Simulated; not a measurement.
# PdC₁₈: geometry relaxation (part 2 of 2)

The same run, continued: PdC₁₈ (slab, 19 atoms in the cell); DFT PBE, scalar-relativistic, plane waves, PAW, no spin polarisation; cutoff 420 eV, 2×2×1 k-mesh, Gaussian smearing of 0.02 eV. It belongs to a series of runs on one base structure; here: end point A relaxed.

Geometry of the input (Å; fractional positions):
```
7.3980  0.0000  0.0000
-3.6990  6.4069  0.0000
0.0000  0.0000  12.0000
C  0.0000  0.0000  0.0833
C  0.2222  0.1111  0.0833
C  0.0000  0.3333  0.0833
C  0.2222  0.4444  0.0833
C  -0.0000  0.6667  0.0833
C  0.2222  0.7778  0.0833
C  0.3333  0.0000  0.0833
C  0.5556  0.1111  0.0833
C  0.3333  0.3333  0.0833
C  0.5556  0.4444  0.0833
C  0.3333  0.6667  0.0833
C  0.5556  0.7778  0.0833
C  0.6667  0.0000  0.0833
C  0.8889  0.1111  0.0833
C  0.6667  0.3333  0.0833
C  0.8889  0.4444  0.0833
C  0.6667  0.6667  0.0833
C  0.8889  0.7778  0.0833
Pd 0.5342  0.3747  0.2625
```

```
NSCF: frozen V_eff on 4 k-points
the band table was solved once a step of the walk had ended and its energy, with any forces and stress, was formed, with the checks that follow a solve (1941 applications of the Hamiltonian). They found nothing against the state; the energy, forces and stress were not computed again (output.eigenvalues in the input reference)
WARN: The output density's exchange-correlation potential varies sharply where the density is thin. Do not read a vacuum level from v_tot or v_xc, or from such a field of the output density. On a cell that repeats whose density bears no net charge and no dipole along the vacuum's axis use v_es (v_loc + v_h of the components); under efield.dipole_correction with no amplitude use v_es + v_field, which holds any external_charges[].barrier, or the levels of the report's work_function block, which leave it out; under a non-zero efield.amplitude the vacuum is tilted and has no level; on a cell that repeats and bears such a dipole with no correction it is tilted too, and efield.dipole_correction with no amplitude gives each side of its ramp a level where efield: is served; in a cell that repeats whose density bears a net charge (total_charge, or a fill off its count) it is curved and has none; of a slab under crystal.periodic whose density bears no net charge use v_es, which has a level on each side, short of where the two are joined; of another it falls or rises all the way out and has none; of a slab beside external_charges read slab_vacuum_level instead, which it has where they leave it neutral. The grid or the basis barely resolves most such structure, and the values can differ between equally converged runs; as a rule a tighter scf.convergence.dr2_threshold does not remove it. Where the density itself ripples (under the LDA too) a higher basis.ecutwfc lessens it. The files hold the spikes' plane waves up to the density's cutoff. Files: v_tot_of_output_density and the like, and their columns of v_z.tsv (output.write_potential); v_xc_of_output_density and the like, and their columns of v_comp_z.tsv (output.write_potential_components). Measured: with its Gaussian average of σ = 0.25 Å subtracted twice, the exchange-correlation potential is over 0.1 eV at 3711 of the grid points where the equally averaged density (valence and model cores) is under 1e-3 e/Å³, and 0.678 eV at the most among them, at an averaged density of 2.1e-6 e/Å³. The input density's (outcome.potential() and, of a run that writes arrays, v_tot and v_xc) is over 0.1 eV, so measured, at 1988 points of its own thin density, 0.658 eV at the most. See output.write_potential in the manual, Limitations
Free energy (F): -11486.827310 eV
Harris-Foulkes:  -11486.827310 eV  (|F-HF|=4.26e-8)
Internal energy: -11486.827173 eV  (E = F + TS)
E sigma→0 (E₀):  -11486.827241 eV
Entropy (-TS):   -0.000137 eV (-0.007 meV/atom)
Fermi energy:    -0.077682 eV
--- Per-component energies (eV) ---
  E_band       = -1158.165673
  E_kinetic    = 2157.440030
  E_local      = -23120.556793  (includes V_loc(G=0)·N_el)
[...]
  E_nonlocal   = 712.666723
  E_hartree    = 10414.341991
  E_xc         = -1031.221474
  E_vxc        = -1279.119517  (∫ρ·V_xc dr)
  E_paw        = -5542.060298  (= ΣΔE_a)
  E_vpaw       = -457.285415  (= ΣTr[D̂ρ^β])
  E_aug_tail   = 0.000340  (compensation charges beyond the density's cutoff)
  E_ewald      = 4922.562308
  E_smearing   = -0.000137  (= −TS)
  E_closure    = -0.000000  (closes the sum)
  Σ components = -11486.827310   (vs F -11486.827310, Δ=0.00e0)
--- Forces (eV/Å), atoms counted from 1 ---
  atom   1  C     -0.01711729    -0.00924913     0.00297978
  atom   2  C      0.01491536     0.00794241    -0.00577109
  atom   3  C     -0.02778210     0.00308820     0.00523807
  atom   4  C      0.01404866     0.01051198     0.00081227
  atom   5  C     -0.00663461     0.00407273    -0.01278179
  atom   6  C      0.00988713    -0.00154280     0.00370090
  atom   7  C     -0.01563261    -0.00386656     0.00559602
  atom   8  C      0.01132217    -0.00064734     0.00245261
  atom   9  C     -0.01298963    -0.01529134    -0.00667416
  atom  10  C      0.00908255    -0.00586061    -0.00505747
  atom  11  C     -0.01430798    -0.00296255     0.00036659
  atom  12  C      0.00764380     0.00979498    -0.00163870
  atom  13  C     -0.00832204    -0.00642603    -0.00349335
  atom  14  C      0.01295273    -0.00171642     0.00180942
  atom  15  C      0.00345090     0.00536814    -0.00786437
  atom  16  C      0.01746465    -0.00708112    -0.00032369
  atom  17  C     -0.01384839     0.00391044     0.00045691
  atom  18  C      0.01813323     0.01097962     0.00628844
  atom  19  Pd    -0.00228167    -0.00101855     0.01392200
  max |Σ_I F_I| component: 1.84e-5 eV/Å
--- Band table (eV) ---
  k-point 0: bands = ["-83.3484", "-49.4495", "-49.1417", "-48.9404", "-19.7845", "-17.3487", "-17.2353", "-17.1782", "-17.1690", "-17.1441", "-17.1268", "-12.9642", "-12.8948", "-12.8365", "-12.7979", "-10.8227", "-10.8176", "-10.0063", "-9.9918", "-9.9053", "-9.8605", "-9.8550", "-9.8462", "-8.0036", "-6.2263", "-6.1081", "-6.0721", "-6.0453", "-6.0399", "-5.9437", "-5.4751", "-5.2500", "-4.9173", "-4.9154", "-4.8239", "-4.8118", "-3.4758", "-3.1402", "-2.2864", "-1.8866", "-1.7325", "-1.5822", "-1.5676", "-0.2821", "-0.1162", "-0.0391", "0.1696", "0.8531", "3.2884", "4.0146", "4.0710", "4.1395", "4.6313", "4.6649", "4.7042", "4.7174", "4.8390", "5.0925", "5.1502", "6.0918", "6.0970", "6.2019", "6.8698", "6.9838"]
  k-point 1: bands = ["-83.3484", "-49.4495", "-49.1417", "-48.9404", "-19.1810", "-19.0801", "-17.8508", "-17.8251", "-15.4303", "-15.3663", "-15.3174", "-15.3157", "-14.5647", "-13.4557", "-11.7715", "-11.7178", "-11.6365", "-11.6228", "-8.4551", "-8.3368", "-8.3099", "-8.2186", "-8.1103", "-8.0950", "-7.3721", "-7.0921", "-6.7277", "-6.6296", "-6.6098", "-5.7575", "-5.7306", "-5.6158", "-5.4945", "-4.5611", "-4.4482", "-3.5275", "-3.5057", "-3.0054", "-2.9416", "-2.7044", "-1.6892", "-1.6266", "-1.5908", "-1.4221", "-1.1622", "0.8907", "1.5220", "2.2442", "2.2796", "2.3020", "2.3925", "3.0914", "4.1292", "4.2960", "4.4664", "4.8407", "5.0865", "5.1857", "5.9998", "6.0465", "6.1759", "6.2083", "6.8164", "6.9179"]
  k-point 2: bands = ["-83.3484", "-49.4495", "-49.1417", "-48.9404", "-19.1811", "-19.0802", "-17.8526", "-17.8225", "-15.4330", "-15.3649", "-15.3191", "-15.3137", "-14.5592", "-13.4685", "-11.7736", "-11.7174", "-11.6311", "-11.6162", "-8.4581", "-8.3405", "-8.3131", "-8.2153", "-8.1009", "-8.0782", "-7.3719", "-7.0928", "-6.7188", "-6.6481", "-6.6245", "-5.7600", "-5.7314", "-5.6328", "-5.5132", "-4.5442", "-4.4253", "-3.5280", "-3.5024", "-3.0107", "-2.9384", "-2.6965", "-1.6898", "-1.6252", "-1.5906", "-1.4204", "-1.1631", "0.8891", "1.5044", "2.2375", "2.2727", "2.3092", "2.4037", "3.0912", "4.1294", "4.2979", "4.4670", "4.8418", "5.0860", "5.1862", "5.9944", "6.0589", "6.1801", "6.2108", "6.8161", "6.9166"]
  k-point 3: bands = ["-83.3484", "-49.4495", "-49.1417", "-48.9404", "-19.1698", "-19.0953", "-17.8577", "-17.8096", "-15.4102", "-15.3654", "-15.3620", "-15.3015", "-14.5066", "-13.5863", "-11.6972", "-11.6856", "-11.6460", "-11.6259", "-8.4102", "-8.3676", "-8.3074", "-8.2832", "-7.9560", "-7.9544", "-7.4213", "-7.1001", "-6.8007", "-6.7785", "-6.6383", "-5.9047", "-5.6781", "-5.6453", "-5.6289", "-4.3846", "-4.2894", "-3.6740", "-3.4491", "-3.0478", "-2.8922", "-2.6550", "-1.7098", "-1.6398", "-1.3625", "-1.3441", "-1.3389", "0.7919", "1.4963", "2.2058", "2.2594", "2.3315", "2.3676", "3.1863", "4.1305", "4.2231", "4.4805", "4.8612", "5.0893", "5.1933", "5.9991", "6.1094", "6.1458", "6.1835", "6.8006", "6.9119"]
--- Relaxed structure (14 steps of the walk, 11 accepted, 0 SCFs on fresh bases) ---
  F+E_penalty+E_count = -11486.82730966 eV   max|allowed force component| = 2.778e-2 eV/Å
  atoms:
    - { symbol: C, position: [-0.004413754097060282, -0.00025424346532247963, 0.07939234772737369] }
    - { symbol: C, position: [0.21798836505077965, 0.10943035173010117, 0.08042811373444889] }
    - { symbol: C, position: [-0.00428748250990349, 0.33293605211911886, 0.08164383798038709] }
    - { symbol: C, position: [0.2183638830651657, 0.44330873360573636, 0.0817122731998103] }
    - { symbol: C, position: [-0.003942052607240676, 0.6668380407452419, 0.08045346840746342] }
    - { symbol: C, position: [0.21849825159490555, 0.7765450934153139, 0.07942401878757083] }
    - { symbol: C, position: [0.32849728101637915, -0.0007633140800065191, 0.08012674850959875] }
    - { symbol: C, position: [0.5510743250967007, 0.10790869043645057, 0.08490586017555116] }
    - { symbol: C, position: [0.326976137361527, 0.33243275623619645, 0.08537860051055285] }
    - { symbol: C, position: [0.5507676171093993, 0.4444081411575578, 0.0942856537574497] }
    - { symbol: C, position: [0.3289914381370577, 0.6663062226305152, 0.0814602693375358] }
    - { symbol: C, position: [0.5516979640182619, 0.7765997976492179, 0.0815381716541152] }
    - { symbol: C, position: [0.66236459187396, -0.0003417802459621737, 0.08151165262176485] }
    - { symbol: C, position: [0.8850805782223117, 0.10997406655951876, 0.08139189198178426] }
    - { symbol: C, position: [0.6632564116417445, 0.3318700010542687, 0.09423860128749753] }
    - { symbol: C, position: [0.8870974138052614, 0.44388093678059887, 0.08530332340825736] }
    - { symbol: C, position: [0.6629797380419464, 0.668346245817608, 0.08494202053450485] }
    - { symbol: C, position: [0.8855486645284023, 0.7770231000927199, 0.08012553892048467] }
    - { symbol: Pd, position: [0.6076460286504004, 0.38824170776112593, 0.26423700746384876] }
```

## Trajectory as extended XYZ (Å, eV, eV/Å), 5 of the 14 frames kept, from step=1 to step=14
```
19
Lattice="7.3980 0.0000 0.0000 -3.6990 6.4069 0.0000 0.0000 0.0000 12.0000" Properties=species:S:1:pos:R:3:forces:R:3 step=1 energy=-11486.67840
C     0.0000    0.0000    1.0000    0.1530   0.2741  -0.0065
C     1.2330    0.7119    1.0000   -0.1179  -0.5483  -0.0775
C    -1.2330    2.1356    1.0000   -0.0031   0.0866  -0.0121
C     0.0000    2.8475    1.0000   -0.1146  -0.1752  -0.0354
C    -2.4660    4.2712    1.0000   -0.2246   0.1393  -0.0772
C    -1.2330    4.9831    1.0000    0.0495   0.1067  -0.0359
C     2.4660    0.0000    1.0000    0.0041  -0.0752  -0.1928
C     3.6990    0.7119    1.0000    0.1326  -0.7490  -0.0559
C     1.2330    2.1356    1.0000   -0.7717  -0.0853   0.2846
C     2.4660    2.8475    1.0000   -0.0333   0.3028   0.5506
C     0.0000    4.2712    1.0000    0.1451   0.2113  -0.0615
C     1.2330    4.9831    1.0000   -0.0714  -0.2590  -0.0339
C     4.9320    0.0000    1.0000   -0.2309   0.2074  -0.0083
C     6.1650    0.7119    1.0000    0.0460   0.0415  -0.0337
C     3.6990    2.1356    1.0000    0.6366   0.0041   0.4549
C     4.9320    2.8475    1.0000    0.2645  -0.0234  -0.0387
C     2.4660    4.2712    1.0000    0.0130   0.7928  -0.0546
C     3.6990    4.9831    1.0000    0.0943  -0.3377  -0.0552
Pd    2.5659    2.4006    3.1500    0.0288   0.0864  -0.5113
19
Lattice="7.3980 0.0000 0.0000 -3.6990 6.4069 0.0000 0.0000 0.0000 12.0000" Properties=species:S:1:pos:R:3:forces:R:3 step=4 energy=-11486.79046
C    -0.0019    0.0008    0.9712   -0.0410   0.0306   0.0056
C     1.2310    0.6973    0.9889    0.0477  -0.0176   0.0040
C    -1.2348    2.1373    1.0059   -0.0269   0.0662  -0.0088
C    -0.0084    2.8419    1.0127    0.0340  -0.0338   0.0011
C    -2.4675    4.2716    0.9752    0.0037   0.0556   0.0073
C    -1.2344    4.9754    0.9497    0.0129  -0.0777   0.0020
C     2.4638   -0.0032    0.9502   -0.0246   0.0771   0.0039
C     3.6971    0.6949    1.0011   -0.0096  -0.0033  -0.0023
C     1.2185    2.1307    1.0680    0.0335   0.0458  -0.0368
C     2.4618    2.8531    1.0897   -0.0202  -0.0761  -0.0052
C    -0.0019    4.2708    0.9756   -0.0356   0.0391   0.0050
C     1.2304    4.9786    0.9683    0.0220  -0.0476  -0.0021
C     4.9292    0.0007    0.9790    0.0161   0.0548   0.0074
C     6.1630    0.7059    0.9933    0.0141  -0.0861  -0.0012
C     3.7081    2.1301    1.0952   -0.0813   0.0259   0.0093
C     4.9401    2.8431    1.0264    0.0116  -0.0508   0.0090
C     2.4637    4.2903    0.9921   -0.0166   0.0128   0.0012
C     3.6983    4.9790    0.9633    0.0120  -0.0232  -0.0063
Pd    2.6008    2.4503    3.1444    0.0478   0.0087   0.0068
19
Lattice="7.3980 0.0000 0.0000 -3.6990 6.4069 0.0000 0.0000 0.0000 12.0000" Properties=species:S:1:pos:R:3:forces:R:3 step=7 energy=-11486.80635
C    -0.0143    0.0006    0.9669    0.0380  -0.1035  -0.0093
C     1.2223    0.6966    0.9802   -0.0496   0.0876  -0.0049
C    -1.2467    2.1377    0.9987   -0.0022  -0.1701   0.0028
C    -0.0147    2.8383    0.9975    0.0061   0.0987  -0.0111
C    -2.4785    4.2731    0.9776   -0.0409  -0.1083  -0.0142
C    -1.2437    4.9713    0.9552    0.0058   0.1634  -0.0030
C     2.4516   -0.0023    0.9545   -0.0024  -0.1516  -0.0021
C     3.6872    0.6922    1.0062    0.0415   0.0396   0.0084
C     1.2074    2.1315    1.0426   -0.0789  -0.0887  -0.0320
C     2.4476    2.8480    1.0951   -0.0368   0.1122   0.0482
C    -0.0140    4.2706    0.9772    0.0316  -0.0997  -0.0041
C     1.2210    4.9750    0.9722   -0.0171   0.1017   0.0021
C     4.9183    0.0017    0.9822   -0.0520  -0.1164  -0.0137
C     6.1536    0.7016    0.9905   -0.0017   0.1849  -0.0011
C     3.6931    2.1288    1.1083    0.0542  -0.0661   0.0601
C     4.9311    2.8399    1.0320    0.0096   0.1211  -0.0074
C     2.4512    4.2880    0.9966    0.0044  -0.0911   0.0157
C     3.6893    4.9767    0.9621    0.0094   0.0844  -0.0027
Pd    2.7950    2.4793    3.1543    0.0815   0.0022  -0.0316
19
Lattice="7.3980 0.0000 0.0000 -3.6990 6.4069 0.0000 0.0000 0.0000 12.0000" Properties=species:S:1:pos:R:3:forces:R:3 step=11 energy=-11486.82277 accepted=F
C    -0.0341   -0.0032    0.9561   -0.0005  -0.0449  -0.0241
C     1.2042    0.6992    0.9669    0.0612   0.1269  -0.0157
C    -1.2647    2.1310    0.9777    0.0866  -0.1118  -0.0238
C    -0.0261    2.8369    0.9688   -0.0532   0.1452   0.0232
C    -2.4960    4.2714    0.9681   -0.0153  -0.0065  -0.0284
C    -1.2576    4.9738    0.9583   -0.0269   0.0588  -0.0284
C     2.4306   -0.0047    0.9679    0.0474  -0.0201   0.0007
C     3.6777    0.6890    1.0249   -0.1280   0.0520   0.0278
C     1.1867    2.1323    1.0125    0.1561  -0.2291   0.0806
C     2.4314    2.8447    1.1267   -0.0229   0.0795  -0.0139
C    -0.0342    4.2674    0.9721    0.1246  -0.0378   0.0408
C     1.2080    4.9721    0.9785   -0.1475   0.0610  -0.0451
C     4.8985   -0.0046    0.9866    0.0761  -0.0728  -0.0579
C     6.1374    0.6999    0.9789    0.0478   0.1181   0.0250
C     3.6828    2.1253    1.1363   -0.1328  -0.0188  -0.0384
C     4.9241    2.8414    1.0241   -0.1474   0.0688   0.0340
C     2.4313    4.2823    1.0094    0.0641  -0.1778   0.0921
C     3.6757    4.9762    0.9610    0.0354   0.0348  -0.0042
Pd    3.0812    2.5183    3.1753   -0.0244  -0.0249  -0.0444
19
Lattice="7.3980 0.0000 0.0000 -3.6990 6.4069 0.0000 0.0000 0.0000 12.0000" Properties=species:S:1:pos:R:3:forces:R:3 step=14 energy=-11486.82731
C    -0.0317   -0.0016    0.9527   -0.0171  -0.0092   0.0030
C     1.2079    0.7011    0.9651    0.0149   0.0079  -0.0058
C    -1.2632    2.1331    0.9797   -0.0278   0.0031   0.0052
C    -0.0243    2.8402    0.9805    0.0140   0.0105   0.0008
C    -2.4958    4.2723    0.9654   -0.0066   0.0041  -0.0128
C    -1.2560    4.9752    0.9531    0.0099  -0.0015   0.0037
C     2.4330   -0.0049    0.9615   -0.0156  -0.0039   0.0056
C     3.6777    0.6914    1.0189    0.0113  -0.0006   0.0025
C     1.1893    2.1298    1.0245   -0.0130  -0.0153  -0.0067
C     2.4307    2.8473    1.1314    0.0091  -0.0059  -0.0051
C    -0.0308    4.2689    0.9775   -0.0143  -0.0030   0.0004
C     1.2088    4.9756    0.9785    0.0076   0.0098  -0.0016
C     4.9014   -0.0022    0.9781   -0.0083  -0.0064  -0.0035
C     6.1410    0.7046    0.9767    0.0130  -0.0017   0.0018
C     3.6792    2.1262    1.1309    0.0035   0.0054  -0.0079
C     4.9208    2.8439    1.0236    0.0175  -0.0071  -0.0003
C     2.4325    4.2820    1.0193   -0.0138   0.0039   0.0005
C     3.6771    4.9783    0.9615    0.0181   0.0110   0.0063
Pd    3.0593    2.4874    3.1708   -0.0023  -0.0010   0.0139
```

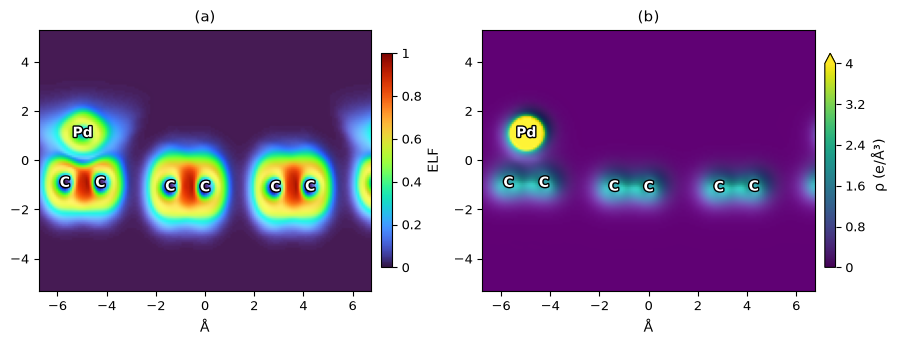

(a) electron localisation function; (b) valence electron density on the (110) plane of the calculation cell, a cut from vacuum to vacuum. The plane passes through C and Pd nuclei. Pd–C (2.16 Å): the density is about 0.66 e/Å³ at the midpoint; the ELF peaks at about 0.65 in the valence shell of C, 0.7 Å from its nucleus, and drops to about 0.20 between the two atoms. The density dies away to nearly zero in the vacuum. The strong features right at Pd lie inside the PAW spheres (semicore, d or f shells) and say nothing about bonding. In a PAW calculation such maps are meaningful between the atoms, not at the nuclei.

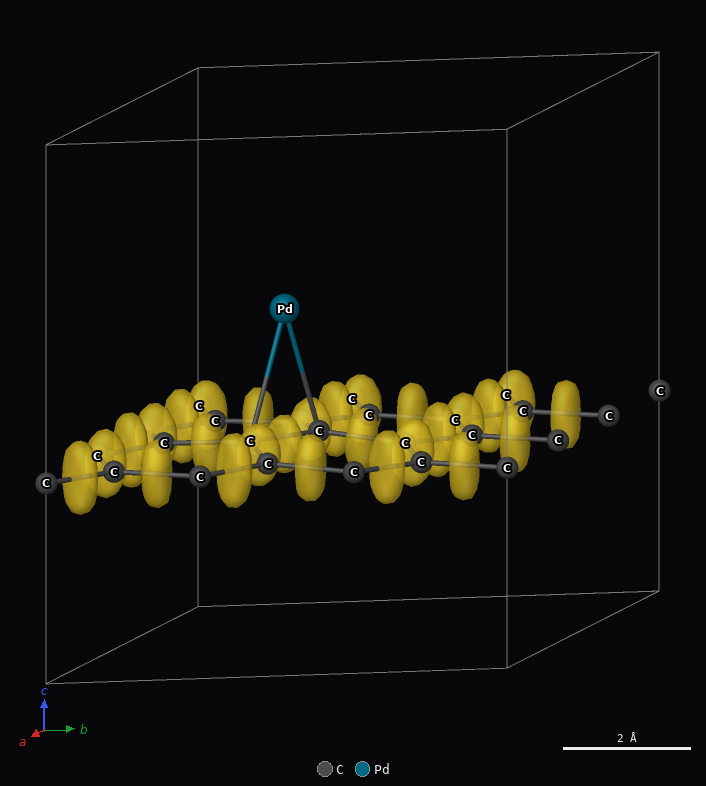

Isosurface of the ELF at 0.85 (yellow), seen slightly off an axis. Only the valence region is drawn (cores and ρ < 0.01 e/Å³ removed). Sticks mark near contacts. Counts are for one cell; the picture repeats the cell along the surface. Along the contacts the grid gives the following. Pd–C (2.16 Å): the ELF peaks at about 0.65 in the valence shell of C, 0.7 Å from its nucleus, and drops to about 0.20 between the two atoms.

## Key numbers

- outcome: converged
- electrons treated: 90
- free energy: −11486.8273 eV
- Fermi energy: −0.078 eV
- final volume: 568.78 Å³
- largest force (length of the vector) at the end: 0.028 eV/Å
- hardware: 1 thread of Arm Neoverse V1, 24 GiB of memory available, shared host
- wall time: 2 min
- peak memory: 0.67 GiB

The program warns: the exchange-correlation potential is rough where the density is thin. The k-point mesh may be coarse for a cell of this size, so the results may not be converged.
